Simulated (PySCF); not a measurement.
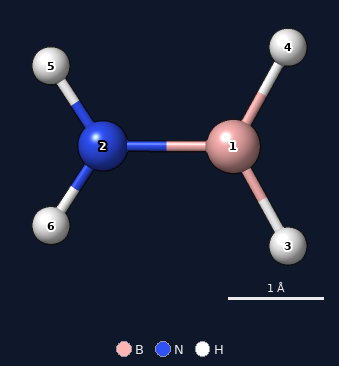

*The input geometry (ball-and-stick view, seen on its broad side; atoms are numbered from 1 in the order of the input).*

**BNH₄: single-point calculation**

The run: single-point calculation of BNH₄. Method and program: RKS PBE-D4/def2-TZVPP, density fitting (PySCF 2.14.0).

The geometry comes from this level: PBE0-D4/def2-TZVP.

**Input**
```python
import json, numpy as np
from pyscf import gto, scf, dft, mp, cc
EV, BOHR = 27.211386245988, 0.529177210903
mol = gto.M(atom="""
B 0.365782 -0.352108 0.963082
N -0.279657 -0.699751 -0.211929
H 1.558001 -0.443250 1.019199
H -0.285441 0.030358 1.891811
H -1.277374 -0.647797 -0.328922
H 0.204111 -1.028490 -1.030169
""", basis="def2-tzvpp", charge=0, spin=0, max_memory=8670, verbose=0)
def mean_field(mol, dm=None):
    mf = dft.RKS(mol, xc="pbe").density_fit()
    mf.conv_tol = 1e-9; mf.grids.level = 4
    mf.kernel(dm0=dm)
    if not mf.converged: mf = mf.newton().run(mf.mo_coeff, mf.mo_occ)
    assert mf.converged
    return mf
def d4(mol):
    from pyscf.dispersion.dftd4 import DFTD4Dispersion
    real = gto.M(atom=[(mol.atom_pure_symbol(i), mol.atom_coord(i)) for i in range(6)], unit='B', charge=mol.charge, spin=None, basis='def2-svp', verbose=0)
    r = DFTD4Dispersion(real, xc="pbe", atm=True).get_dispersion(grad=True); return r["energy"], r["gradient"]
def energy_and_gradient(mol, dm=None):
    mf = mean_field(mol, dm); e, g = d4(mol)
    return mf, (mf.e_tot + e) * EV, (mf.nuc_grad_method().kernel()[:6] + g) * EV / BOHR
out = {}
mf = mean_field(mol); e = d4(mol)[0]
out.update(energy=(mf.e_tot + e) * EV, converged=True, dispersion=e * EV)
out['s2'] = mf.spin_square()[0]; out['nelec'] = mol.nelec
print(f"Total energy {out['energy']:.6f} eV, <S^2> {out['s2']:.4f}")
json.dump(out, open("out.json", "w"), default=float)
```

Machine: 4 threads of Arm Neoverse V2, 23 GiB of memory available, shared host.

Launched with:
```bash
OMP_NUM_THREADS=4 python run.py
```

**Output**
```
Total energy -2230.062717 eV, <S^2> 0.0000
```

**Results in brief**

- outcome: converged
- total energy: −2230.0627 eV
- dispersion energy: −0.0460 eV
- wall time: 2.7 s (CPU time 7.8 s)
- peak memory: 0.43 GiB
